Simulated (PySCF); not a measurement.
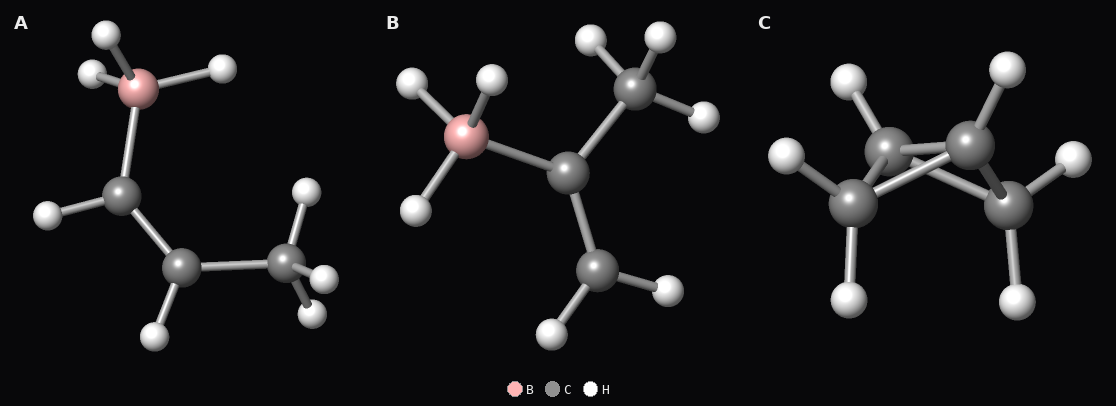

Figure drawn from computed geometries.

```xyz
12
charge -1, multiplicity 1
B     1.7210   -0.6325   -0.3538
C     0.8366    0.6263    0.1246
C    -0.4955    0.7974    0.2476
C    -1.5357   -0.2383   -0.0629
H     1.0482   -1.6349   -0.6713
H     2.4255   -0.2884   -1.3316
H     2.5123   -0.9481    0.5655
H     1.4122    1.5275    0.4103
H    -0.8952    1.7641    0.6025
H    -2.1590   -0.4862    0.8192
H    -2.2405    0.0960   -0.8502
H    -1.0456   -1.1605   -0.4083
```

### Which panel shows the molecule in this file?

A. The file holds C3H8B(-), `[BH3-]/C=C\C`.

Run times: 3 timed runs behind this (inputs of 10 to 12 atoms) needed 6.8 to 20 s of wall time each, on one thread (processor not recorded).
